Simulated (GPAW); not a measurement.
# Ge chain with one Se atom in line: current against bias, fitted and tested on a withheld row

System: Ge chain with one Se atom in line, 10 Ge and 1 Se in the cell. Cell as run: a = 9.000, b = 9.000, c = 25.703 Å, angles 90.0, 90.0, 90.0°, 11 atoms. From the study “Ballistic transport through a Ge chain with one Se atom in line, cheap and dear”.

Method: GPAW LCAO, PAW setups; Landauer transmission from Green's functions with principal layers (ASE), zero bias; GPAW LCAO, PAW setups; Landauer transmission from Green's functions with principal layers (ASE), zero bias (GPAW 26.7.0). Settings shared by all rows: DZP basis, PBE, grid spacing 0.2 Å, smearing width 0.1 eV, energies (-3, 3, 0.075) eV, broadening 0.0001 eV, 1×1×3 SCF mesh, 16 k-points along the leads, period 7.05 Å, temperature 77 K. The geometry was built from estimated bond lengths and not relaxed, so the numbers describe this model structure. The currents use the zero-bias T(E) throughout, which holds only while the bias is small against the distance to the nearest feature.

Current through one cell, from the zero-bias transmission. not self-consistent under bias; the bias window is split evenly.

Computed values, one withheld:

```csv
bias (V),current (μA)
0.1,19.8
0.2,39.6
0.5,?
1,193.7
1.5,281.2
2,358.3
```

Q: Fit the rows given and predict the current at bias = 0.5 V.

**Law.** With a transmission fixed at zero bias and a window split evenly, the current is odd in the bias: the first term is the conductance and the next ones follow the change of the transmission across the window. In symbols, I = c1 V + c3 V³ + c5 V⁵, with current in μA.

**Fit.** Least squares on 5 rows gives c1 = 198.682, c3 = -5.0941 and c5 = 0.052622.

| bias (V) | computed | fit | computed − fit |
| --- | --- | --- | --- |
| 0.1 | 19.8 | 19.86 | -0.06 |
| 0.2 | 39.6 | 39.70 | -0.10 |
| 1 | 193.7 | 193.64 | 0.06 |
| 1.5 | 281.2 | 281.23 | -0.03 |
| 2 | 358.3 | 358.30 | 0.00 |

In this fit the linear term is a conductance of 2.56 G₀ (G₀ = 77.48 μS).

**Prediction.** At bias = 0.5 V the law predicts 98.71 μA. The computed value is 98.6 μA, 0.11 below the prediction (0.1 % of it). The row lies between fitted rows, so this is an interpolation. The miss is 1.8 times the rms residual of the fit, 0.06.

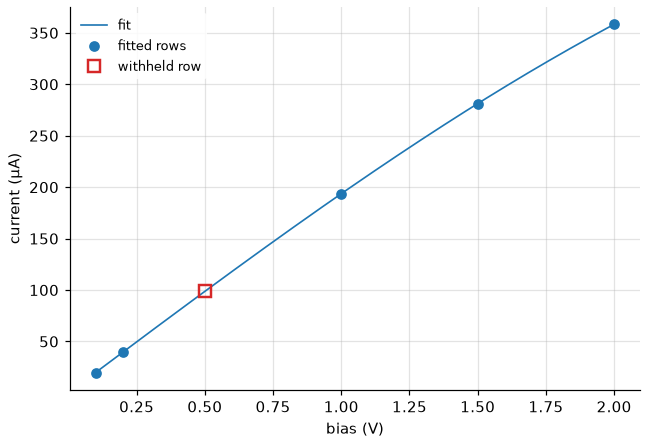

The rows, the fitted law and the withheld row.

Measured cost: 46 s on 1 thread of Arm Neoverse N1, shared host (GPAW, transmission, PBE, LCAO, Ge10Se, 11 atoms, k-mesh 1×1×3, basis dzp, transverse mesh 1×1).

[Logs are printed without paths, hosts, clocks, repeated set-up lines and the standing remarks that a program may print on its own settings, such as how far it seeks lower states.]

[Hosts, paths, dates, database ids (printed as entryN), source tags and the programs' standing remarks are cut or masked in the printed files.]
